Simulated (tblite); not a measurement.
## Geometry relaxation, with input and output: C$_{5}$H$_{9}$ClSSi (part 1 of 4)

C$_{5}$H$_{9}$ClSSi, computed with GFN2-xTB geometry optimisation, gas phase (tblite 0.8.0).

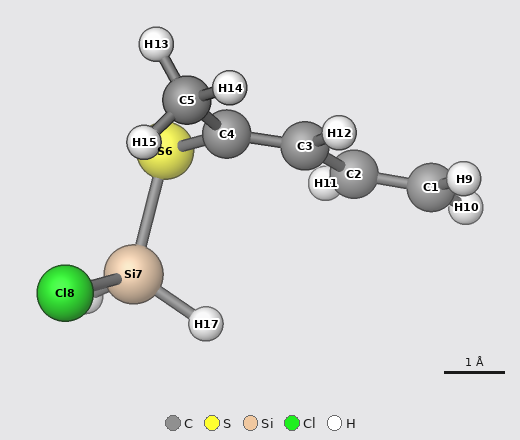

*The input geometry (ball-and-stick view, seen at a tilt; atoms are numbered from 1 in the order of the input).*

Bond lengths as drawn: Cl–Si 2.05 Å, C–C 1.32 to 1.51 Å, C–H 1.09 to 1.10 Å, C–S 1.75 Å, H–Si 1.48 to 1.49 Å and S–Si 2.15 Å.

Input:
```
{"job": {"kind": "relax", "xc": "GFN2-xTB", "basis": "xTB"}, "charge": 0, "multiplicity": 1}
C     -2.982000    -0.349700    -0.794100
C     -1.805900    -0.567100    -0.231900
C     -0.942800     0.489900     0.274000
C      0.280100     0.396900     0.798100
C      0.991800     1.611700     1.335700
S      1.111100    -1.133200     1.001600
Si     2.125600    -1.449400    -0.871400
Cl     3.578400    -0.024500    -1.123800
H     -3.385500     0.649600    -0.928800
H     -3.603600    -1.177700    -1.135000
H     -1.471200    -1.601900    -0.111500
H     -1.393800     1.486600     0.203100
H      1.229600     1.496700     2.400300
H      0.385600     2.516700     1.230800
H      1.919000     1.799300     0.780300
H      2.788100    -2.778200    -0.842500
H      1.168500    -1.353700    -1.994900
```

The first line tells a small driver script what to run in tblite; the rest is the geometry in Å.

Hardware: 1 CPU thread, shared host.

Command:
```bash
OMP_NUM_THREADS=1 python <driver script> task.json out
```

Log:
```
step      E/eV     max force
  0    -675.87322    1.081
  1    -675.92199    0.834
  2    -675.94612    0.277
  3    -675.95242    0.246
  4    -675.96090    0.197
  5    -675.96527    0.218
  6    -675.97080    0.216
  7    -675.97694    0.226
  8    -675.98301    0.199
  9    -675.98682    0.117
 10    -675.98901    0.119
 11    -675.99075    0.116
 12    -675.99249    0.129
 13    -675.99417    0.129
 14    -675.99562    0.104
 15    -675.99689    0.096
 16    -675.99825    0.131
 17    -675.99987    0.139
 18    -676.00141    0.098
 19    -676.00248    0.066
 20    -676.00322    0.058
 21    -676.00395    0.070
 22    -676.00484    0.081
 23    -676.00575    0.068
 24    -676.00644    0.050
 25    -676.00689    0.047
 26    -676.00730    0.053
 27    -676.00781    0.067
 28    -676.00841    0.060
 29    -676.00898    0.063
 30    -676.00942    0.045
 31    -676.00969    0.038
 32    -676.00985    0.031
 33    -676.00995    0.024
 34    -676.01005    0.023
 35    -676.01014    0.025
 36    -676.01022    0.024
 37    -676.01029    0.021
 38    -676.01034    0.020
 39    -676.01040    0.021
 40    -676.01045    0.018
 41    -676.01049    0.016
 42    -676.01053    0.019
 43    -676.01057    0.018
 44    -676.01063    0.018
 45    -676.01069    0.019
 46    -676.01077    0.026
 47    -676.01087    0.034
 48    -676.01098    0.031
 49    -676.01107    0.027
 50    -676.01113    0.021
 51    -676.01118    0.018
 52    -676.01124    0.023
 53    -676.01134    0.029
 54    -676.01146    0.032
 55    -676.01156    0.025
 56    -676.01165    0.025
 57    -676.01176    0.035
 58    -676.01193    0.050
 59    -676.01214    0.051
 60    -676.01236    0.035
 61    -676.01255    0.029
 62    -676.01273    0.031
 63    -676.01291    0.034
 64    -676.01305    0.029
 65    -676.01314    0.032
 66    -676.01323    0.026
 67    -676.01334    0.033
 68    -676.01347    0.033
 69    -676.01361    0.026
 70    -676.01374    0.031
 71    -676.01390    0.034
 72    -676.01414    0.057
 73    -676.01446    0.063
 74    -676.01478    0.042
 75    -676.01506    0.040
 76    -676.01532    0.038
 77    -676.01557    0.063
 78    -676.01576    0.050
 79    -676.01591    0.023
 80    -676.01598    0.016
 81    -676.01602    0.016
 82    -676.01609    0.018
 83    -676.01614    0.013
 84    -676.01616    0.009
```

Trajectory as extended XYZ (Å, eV, eV/Å), 48 of the 85 frames kept, from step=0 to step=84:
```
17
Properties=species:S:1:pos:R:3:forces:R:3 step=0 energy=-675.87322
C    -2.9820   -0.3497   -0.7941   -0.6950   0.0150  -0.2870
C    -1.8059   -0.5671   -0.2319    0.8040  -0.3240   0.3870
C    -0.9428    0.4899    0.2740   -0.7490   0.0890  -0.3590
C     0.2801    0.3969    0.7981   -0.1980   1.0610   0.0610
C     0.9918    1.6117    1.3357    0.0890   0.1470  -0.0970
S     1.1111   -1.1332    1.0016    0.4060  -0.8560   0.0970
Si    2.1256   -1.4494   -0.8714    0.3080  -0.0540  -0.4670
Cl    3.5784   -0.0245   -1.1238   -0.3610  -0.2890   0.0310
H    -3.3855    0.6496   -0.9288    0.1010  -0.2490   0.0100
H    -3.6036   -1.1777   -1.1350    0.2120   0.3830   0.1000
H    -1.4712   -1.6019   -0.1115    0.0860   0.3940   0.0030
H    -1.3938    1.4866    0.2031    0.2060  -0.2990   0.0580
H     1.2296    1.4967    2.4003    0.0360  -0.1430  -0.3100
H     0.3856    2.5167    1.2308   -0.0630  -0.2560  -0.0050
H     1.9190    1.7993    0.7803   -0.0650  -0.2320   0.1970
H     2.7881   -2.7782   -0.8425   -0.3520   0.5650   0.1940
H     1.1685   -1.3537   -1.9949    0.2360   0.0480   0.3870
17
Properties=species:S:1:pos:R:3:forces:R:3 step=2 energy=-675.94612
C    -2.9851   -0.3516   -0.7941    0.0280   0.0460   0.0450
C    -1.7995   -0.5716   -0.2286    0.0010   0.0180   0.0050
C    -0.9570    0.4914    0.2667    0.1170  -0.0310   0.0290
C     0.2702    0.4243    0.7976   -0.0690  -0.2030  -0.0560
C     0.9940    1.6168    1.3330   -0.0560   0.0200  -0.0490
S     1.1222   -1.1565    1.0029   -0.0050   0.0300  -0.1540
Si    2.1348   -1.4501   -0.8849    0.0290   0.1150  -0.0120
Cl    3.5667   -0.0337   -1.1230   -0.1510  -0.0910  -0.0150
H    -3.3833    0.6438   -0.9289    0.0520  -0.0840   0.0070
H    -3.5995   -1.1683   -1.1332   -0.0140   0.0490  -0.0200
H    -1.4660   -1.5929   -0.1105    0.2010   0.0330   0.0500
H    -1.3896    1.4799    0.2042   -0.1110   0.1060  -0.0400
H     1.2311    1.4916    2.3906    0.0540  -0.1350  -0.1060
H     0.3830    2.5096    1.2306   -0.1030   0.0260  -0.0100
H     1.9184    1.7917    0.7862    0.1250  -0.1350   0.0300
H     2.7768   -2.7604   -0.8358   -0.1430   0.1770   0.1580
H     1.1758   -1.3519   -1.9826    0.0450   0.0600   0.1380
17
Properties=species:S:1:pos:R:3:forces:R:3 step=4 energy=-675.96090
C    -2.9819   -0.3517   -0.7902   -0.0990  -0.0520  -0.0490
C    -1.7986   -0.5714   -0.2280    0.1630  -0.0410   0.0690
C    -0.9582    0.4921    0.2648    0.0620   0.0780   0.0330
C     0.2675    0.4202    0.7957    0.0120  -0.0990  -0.0580
C     0.9913    1.6175    1.3278    0.0130  -0.1180  -0.0660
S     1.1247   -1.1610    0.9933   -0.0890   0.1060  -0.0510
Si    2.1382   -1.4423   -0.8885   -0.1180   0.0950   0.1260
Cl    3.5546   -0.0409   -1.1242    0.0780   0.1320  -0.0550
H    -3.3798    0.6387   -0.9286    0.0180   0.0660   0.0130
H    -3.5994   -1.1626   -1.1342   -0.0200  -0.0160  -0.0180
H    -1.4509   -1.5882   -0.1069    0.1330   0.0280   0.0280
H    -1.3949    1.4830    0.2019   -0.0390  -0.0010  -0.0220
H     1.2350    1.4810    2.3811    0.0110  -0.0910  -0.0250
H     0.3756    2.5091    1.2297   -0.0080  -0.0210  -0.0190
H     1.9257    1.7804    0.7900    0.0090  -0.0720  -0.0010
H     2.7645   -2.7449   -0.8228   -0.0210  -0.0620   0.1460
H     1.1798   -1.3471   -1.9709   -0.1050   0.0680  -0.0510
17
Properties=species:S:1:pos:R:3:forces:R:3 step=5 energy=-675.96527
C    -2.9817   -0.3527   -0.7894    0.0160  -0.0420  -0.0020
C    -1.7963   -0.5717   -0.2269    0.0660   0.0010   0.0210
C    -0.9568    0.4937    0.2650   -0.1210   0.0600  -0.0470
C     0.2668    0.4161    0.7938    0.1100   0.0500  -0.0110
C     0.9905    1.6154    1.3249    0.0220  -0.1100  -0.0390
S     1.1236   -1.1599    0.9890   -0.0950   0.0500   0.0320
Si    2.1370   -1.4378   -0.8870   -0.1080   0.0480   0.0890
Cl    3.5521   -0.0407   -1.1256    0.1190   0.1730  -0.0600
H    -3.3784    0.6384   -0.9282    0.0220   0.0580   0.0200
H    -3.5999   -1.1612   -1.1349   -0.0250  -0.0450  -0.0200
H    -1.4433   -1.5865   -0.1051    0.1080   0.0180   0.0210
H    -1.3976    1.4843    0.2007    0.0060  -0.0420  -0.0070
H     1.2365    1.4757    2.3775   -0.0100  -0.0770  -0.0200
H     0.3729    2.5088    1.2291    0.0520  -0.0860  -0.0210
H     1.9284    1.7753    0.7911   -0.0260  -0.0520  -0.0170
H     2.7601   -2.7410   -0.8157   -0.0140  -0.0720   0.1400
H     1.1790   -1.3442   -1.9681   -0.1230   0.0680  -0.0770
17
Properties=species:S:1:pos:R:3:forces:R:3 step=7 energy=-675.97694
C    -2.9784   -0.3569   -0.7866    0.0800  -0.0090   0.0090
C    -1.7892   -0.5722   -0.2245   -0.1000   0.0010  -0.0690
C    -0.9585    0.4995    0.2632   -0.0890  -0.0340  -0.0550
C     0.2674    0.4113    0.7865   -0.0610   0.2050  -0.0530
C     0.9904    1.6054    1.3164    0.0760   0.0050   0.0580
S     1.1148   -1.1563    0.9818   -0.0850  -0.0810   0.1930
Si    2.1290   -1.4240   -0.8807    0.0210  -0.0310  -0.0900
Cl    3.5519   -0.0302   -1.1331    0.0600   0.1170  -0.0420
H    -3.3723    0.6390   -0.9256    0.0560  -0.0450   0.0460
H    -3.6023   -1.1602   -1.1379    0.0320  -0.0340   0.0130
H    -1.4163   -1.5802   -0.0992    0.0180   0.0230  -0.0080
H    -1.4044    1.4862    0.1971    0.0350  -0.0070   0.0080
H     1.2396    1.4567    2.3666   -0.0380  -0.0450   0.0310
H     0.3705    2.5006    1.2259    0.1450  -0.1380  -0.0220
H     1.9342    1.7587    0.7925   -0.0370   0.0040  -0.0770
H     2.7464   -2.7332   -0.7878   -0.0380   0.0090   0.1030
H     1.1701   -1.3321   -1.9645   -0.0760   0.0600  -0.0450
17
Properties=species:S:1:pos:R:3:forces:R:3 step=9 energy=-675.98682
C    -2.9740   -0.3622   -0.7853    0.0170  -0.0110  -0.0260
C    -1.7848   -0.5741   -0.2249   -0.0620  -0.0080  -0.0580
C    -0.9641    0.5040    0.2587   -0.0040  -0.0200  -0.0320
C     0.2636    0.4163    0.7759   -0.0600  -0.0090   0.0070
C     0.9955    1.5951    1.3111    0.0640   0.0170   0.0530
S     1.1005   -1.1569    0.9856   -0.0420  -0.0490   0.0720
Si    2.1222   -1.4114   -0.8792    0.0530   0.0010  -0.0720
Cl    3.5546   -0.0129   -1.1431   -0.0780  -0.0180  -0.0070
H    -3.3627    0.6370   -0.9200    0.0370  -0.0650   0.0420
H    -3.6020   -1.1611   -1.1397    0.0490  -0.0380   0.0210
H    -1.3891   -1.5725   -0.0942   -0.0660  -0.0120  -0.0390
H    -1.4094    1.4883    0.1938   -0.0020   0.0600  -0.0120
H     1.2405    1.4349    2.3589   -0.0180  -0.0240   0.0870
H     0.3769    2.4859    1.2215    0.1130   0.0300  -0.0030
H     1.9383    1.7426    0.7884    0.0270   0.0320  -0.1010
H     2.7305   -2.7251   -0.7537   -0.0380   0.0680   0.0410
H     1.1566   -1.3160   -1.9636    0.0110   0.0460   0.0280
17
Properties=species:S:1:pos:R:3:forces:R:3 step=11 energy=-675.99075
C    -2.9726   -0.3653   -0.7872   -0.0250  -0.0290  -0.0290
C    -1.7852   -0.5754   -0.2279    0.0540   0.0060   0.0020
C    -0.9670    0.5054    0.2550    0.0280   0.0360  -0.0040
C     0.2599    0.4180    0.7736    0.0150  -0.0700   0.0610
C     1.0013    1.5916    1.3122    0.0110  -0.0280  -0.0080
S     1.0930   -1.1597    0.9910   -0.0050   0.0010  -0.0750
Si    2.1217   -1.4070   -0.8816   -0.0400   0.0390   0.0590
Cl    3.5517   -0.0071   -1.1471   -0.0800  -0.0240  -0.0010
H    -3.3577    0.6334   -0.9156   -0.0200   0.0010   0.0100
H    -3.5991   -1.1645   -1.1392    0.0090  -0.0620  -0.0060
H    -1.3847   -1.5708   -0.0952   -0.0640  -0.0360  -0.0420
H    -1.4107    1.4918    0.1918   -0.0010   0.0210  -0.0280
H     1.2396    1.4265    2.3618    0.0160  -0.0050   0.0220
H     0.3868    2.4829    1.2199    0.0730   0.0880   0.0190
H     1.9405    1.7394    0.7809    0.0150  -0.0050  -0.0270
H     2.7236   -2.7195   -0.7399   -0.0090   0.0310   0.0150
H     1.1521   -1.3077   -1.9625    0.0230   0.0360   0.0320
17
Properties=species:S:1:pos:R:3:forces:R:3 step=13 energy=-675.99417
C    -2.9716   -0.3700   -0.7903   -0.0040  -0.0130   0.0040
C    -1.7835   -0.5756   -0.2314    0.0510   0.0110   0.0120
C    -0.9675    0.5084    0.2513    0.0220   0.0150   0.0140
C     0.2569    0.4158    0.7759    0.0320   0.0250   0.0430
C     1.0074    1.5871    1.3131   -0.0190  -0.0060  -0.0240
S     1.0856   -1.1629    0.9910   -0.0050   0.0060  -0.0620
Si    2.1186   -1.4006   -0.8800   -0.0860   0.0100   0.0950
Cl    3.5427   -0.0036   -1.1508   -0.0200   0.0310  -0.0020
H    -3.3548    0.6294   -0.9109   -0.0650   0.0100  -0.0250
H    -3.5956   -1.1724   -1.1391   -0.0010  -0.0410  -0.0150
H    -1.3858   -1.5722   -0.0996   -0.0270  -0.0230  -0.0320
H    -1.4116    1.4965    0.1879    0.0280  -0.0380  -0.0290
H     1.2401    1.4187    2.3656    0.0530   0.0210  -0.0710
H     0.4022    2.4863    1.2201    0.0490   0.0360   0.0340
H     1.9436    1.7358    0.7722   -0.0160  -0.0610   0.0600
H     2.7164   -2.7115   -0.7263    0.0130  -0.0070  -0.0030
H     1.1499   -1.2972   -1.9587   -0.0030   0.0250   0.0020
17
Properties=species:S:1:pos:R:3:forces:R:3 step=14 energy=-675.99562
C    -2.9710   -0.3726   -0.7915    0.0090   0.0030   0.0190
C    -1.7816   -0.5754   -0.2329    0.0080   0.0050  -0.0020
C    -0.9668    0.5101    0.2500    0.0070  -0.0160   0.0120
C     0.2561    0.4150    0.7778    0.0150   0.0630   0.0110
C     1.0098    1.5850    1.3129   -0.0160   0.0190  -0.0120
S     1.0819   -1.1643    0.9893   -0.0220   0.0020   0.0040
Si    2.1150   -1.3971   -0.8769   -0.0620  -0.0130   0.0540
Cl    3.5376   -0.0012   -1.1527   -0.0020   0.0470   0.0010
H    -3.3550    0.6276   -0.9092   -0.0700  -0.0150  -0.0350
H    -3.5940   -1.1771   -1.1395    0.0140  -0.0120  -0.0090
H    -1.3866   -1.5734   -0.1023   -0.0060  -0.0070  -0.0250
H    -1.4116    1.4980    0.1853    0.0360  -0.0460  -0.0260
H     1.2419    1.4152    2.3654    0.0660   0.0280  -0.0760
H     0.4105    2.4888    1.2210    0.0320   0.0100   0.0330
H     1.9449    1.7322    0.7696   -0.0080  -0.0760   0.0710
H     2.7130   -2.7074   -0.7195    0.0150  -0.0090  -0.0110
H     1.1488   -1.2914   -1.9567   -0.0160   0.0180  -0.0100
17
Properties=species:S:1:pos:R:3:forces:R:3 step=16 energy=-675.99825
C    -2.9699   -0.3765   -0.7926    0.0040   0.0200   0.0180
C    -1.7783   -0.5751   -0.2356   -0.0550  -0.0120  -0.0180
C    -0.9654    0.5117    0.2484   -0.0180  -0.0470  -0.0030
C     0.2549    0.4167    0.7812   -0.0240   0.0360  -0.0370
C     1.0133    1.5825    1.3120    0.0120   0.0400   0.0140
S     1.0736   -1.1662    0.9880   -0.0470   0.0080   0.1220
Si    2.1061   -1.3919   -0.8696    0.0240  -0.0240  -0.0500
Cl    3.5284    0.0055   -1.1556   -0.0140   0.0340   0.0160
H    -3.3593    0.6229   -0.9086   -0.0570  -0.0520  -0.0350
H    -3.5898   -1.1853   -1.1405    0.0390   0.0290   0.0060
H    -1.3877   -1.5755   -0.1085    0.0260   0.0140  -0.0120
H    -1.4096    1.4983    0.1790    0.0210  -0.0150  -0.0220
H     1.2491    1.4107    2.3614    0.0710   0.0200  -0.0030
H     0.4262    2.4939    1.2244   -0.0120   0.0040   0.0150
H     1.9476    1.7214    0.7689    0.0480  -0.0640   0.0260
H     2.7080   -2.7008   -0.7085    0.0080   0.0030  -0.0220
H     1.1458   -1.2804   -1.9537   -0.0250   0.0050  -0.0130
17
Properties=species:S:1:pos:R:3:forces:R:3 step=18 energy=-676.00141
C    -2.9696   -0.3803   -0.7933   -0.0290   0.0060  -0.0100
C    -1.7767   -0.5758   -0.2396   -0.0380  -0.0110   0.0010
C    -0.9652    0.5108    0.2461   -0.0190  -0.0030  -0.0170
C     0.2526    0.4212    0.7836   -0.0240  -0.0440  -0.0190
C     1.0187    1.5820    1.3117    0.0410   0.0010   0.0170
S     1.0601   -1.1675    0.9952    0.0020   0.0190   0.0960
Si    2.0959   -1.3871   -0.8630    0.0460   0.0090  -0.0520
Cl    3.5158    0.0167   -1.1576   -0.0430  -0.0010   0.0380
H    -3.3704    0.6139   -0.9109   -0.0370  -0.0270  -0.0220
H    -3.5818   -1.1940   -1.1414    0.0130   0.0120  -0.0030
H    -1.3882   -1.5774   -0.1177    0.0470   0.0190   0.0020
H    -1.4052    1.4970    0.1692   -0.0230   0.0350  -0.0250
H     1.2641    1.4075    2.3566    0.0380   0.0030   0.0770
H     0.4451    2.5016    1.2301   -0.0330   0.0030  -0.0140
H     1.9546    1.7031    0.7702    0.0770  -0.0150  -0.0410
H     2.7031   -2.6933   -0.6977    0.0030   0.0080  -0.0350
H     1.1401   -1.2666   -1.9513   -0.0210  -0.0140   0.0070
```

The GFN2-xTB geometry optimisation behind this (17 atoms in its input) needed 1.4 s of wall time on one thread of Arm Neoverse N1, with a peak memory of 0.18 GiB. The machine was shared with other jobs.
